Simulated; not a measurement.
AlBrH2 (SMILES [AlH2][Br])

Input file:

```
crystal:
  periodic: [false, false, false]
  atoms:
    - {symbol: Al, position_ang: [-0.148307, -0.064707, -0.110329]}
    - {symbol: Br, position_ang: [1.684920, 0.496611, 1.079655]}
    - {symbol: H, position_ang: [-0.561559, -1.584842, -0.139186]}
    - {symbol: H, position_ang: [-0.919653, 1.092738, -0.850440]}
basis:
  gaussian: {orbitals: def2-TZVPP}
hamiltonian: {xc: pbe0, dispersion: d4}
output: {orbitals: {seedname: orbitals}}
```

Command:

```sh
dft run in.yaml --threads 2 --pin off --events-out ev --progress --plain --max-ram 22528MiB --backend cpu
```

Geometry: PBE0-D4/def2-TZVP.

These are results of an electronic-structure code, RKS PBE0-D4/def2-TZVPP, not measurements.

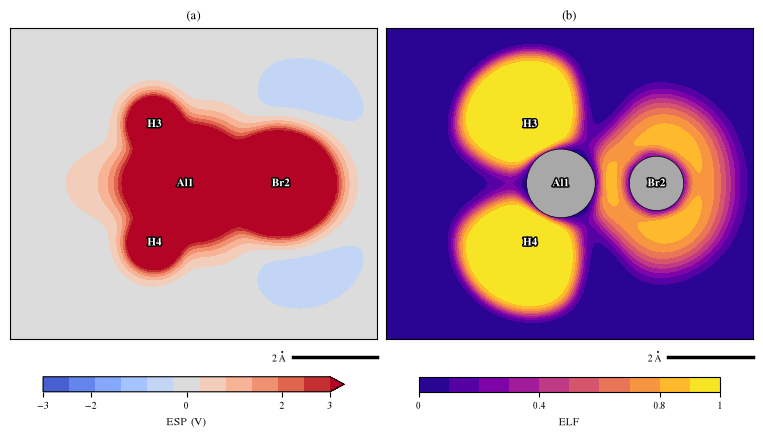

Figure 1. (a) molecular electrostatic potential; (b) electron localisation function on the molecular plane. Grey discs cover the atomic cores in the ELF map.

> Describe what can be read from this map.

- The section cuts through Al, Br and H sites.
- Al–Br (2.26 Å): the ELF peaks at about 0.85 in the valence shell of Br, 1.1 Å from its nucleus, and is about 0.85 at the midpoint.
- Al–H (1.58 Å): the ELF climbs to about 1 towards the hydrogen.
- The ELF also peaks beside Br2, away from the bonds: lone-pair regions.
- In this plane, outside the dense part of the molecule, the potential is most negative (−0.5 V) near Br2.

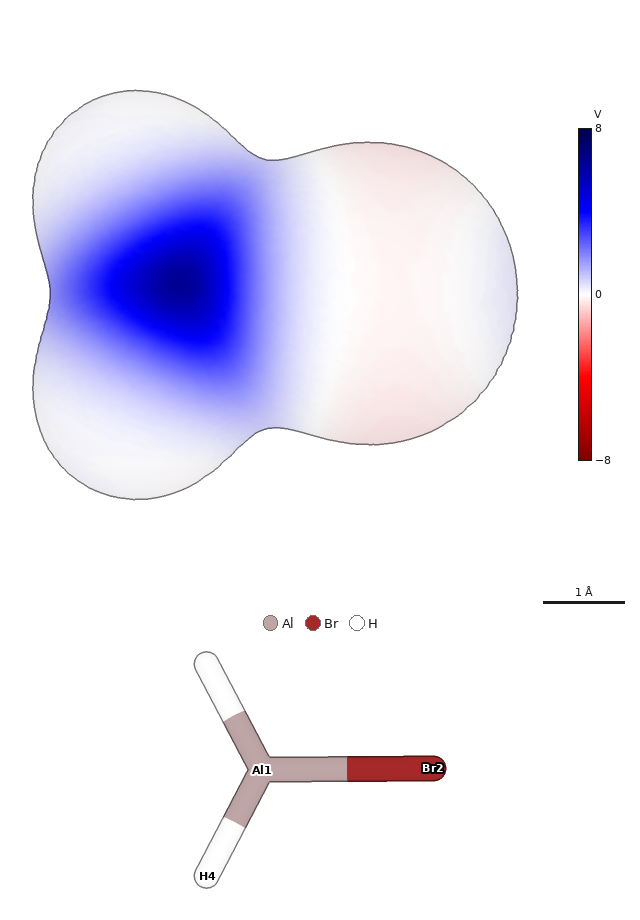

Figure 2. The molecular electrostatic potential painted on the density surface at 0.004 e/bohr³, seen across its widest extent; red is negative and blue positive. The bare structure is drawn below in the same view.

> Describe the electrostatic potential map.

The most negative region (about −0.4 V) lies over Br2, the most positive (about +6.1 V) over Al1. Br2 shows a σ-hole: about +0.3 V at the tip opposite its bond, against about −0.2 V on its flanks.

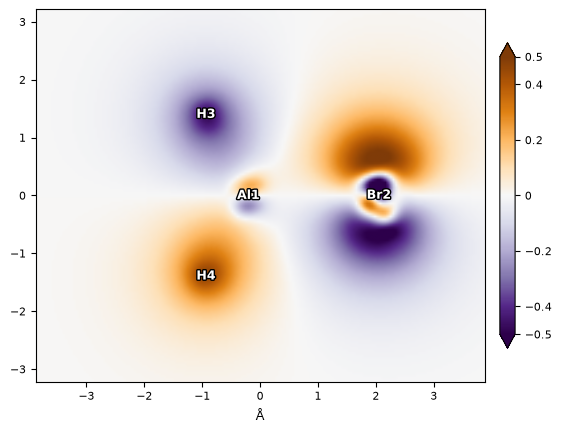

Figure 3. The HOMO on the molecular plane (values in Å⁻³ᐟ²; the overall sign is arbitrary).

> Describe this orbital and give its energy.

Its weight (Hirshfeld) is mainly on Br2 (about 60 %), Al1 (about 15 %), H3 (about 10 %) and H4 (about 10 %); it is symmetric in the molecular plane (an in-plane orbital: σ, lone-pair or in-plane π type). Its energy is −8.28 eV.

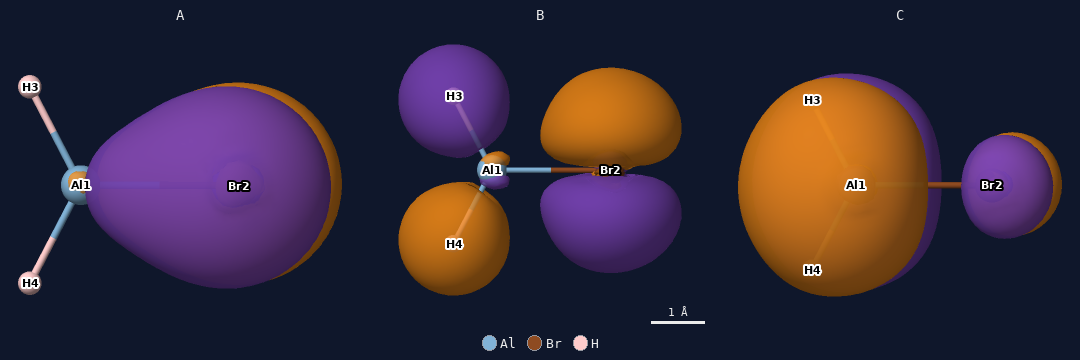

Figure 4. Three frontier orbitals at ±0.08 Å⁻³ᐟ² (orange and purple are the two phases), in no order.

> Order the three orbitals by energy and name them.

A is the HOMO−1 (−8.85 eV). Its weight (Hirshfeld) is mainly on Br2 (about 90 %); it changes sign across the molecular plane (π type). B is the HOMO (−8.28 eV). Its weight (Hirshfeld) is mainly on Br2 (about 60 %), Al1 (about 15 %), H3 (about 10 %) and H4 (about 10 %); it is symmetric in the molecular plane (an in-plane orbital: σ, lone-pair or in-plane π type). C is the LUMO (−1.75 eV). It lies mainly on Al1 (about 75 %) and Br2 (about 10 %); it changes sign across the molecular plane (π type).

> What is the HOMO–LUMO gap?

6.53 eV between the orbital energies.

Timing: a run of the PBE0-D4/def2-TZVPP single point behind this (4 atoms in its input) took 1.7 s of wall time on 2 threads of AMD EPYC 7R13. The host was shared, and the program was a development build.
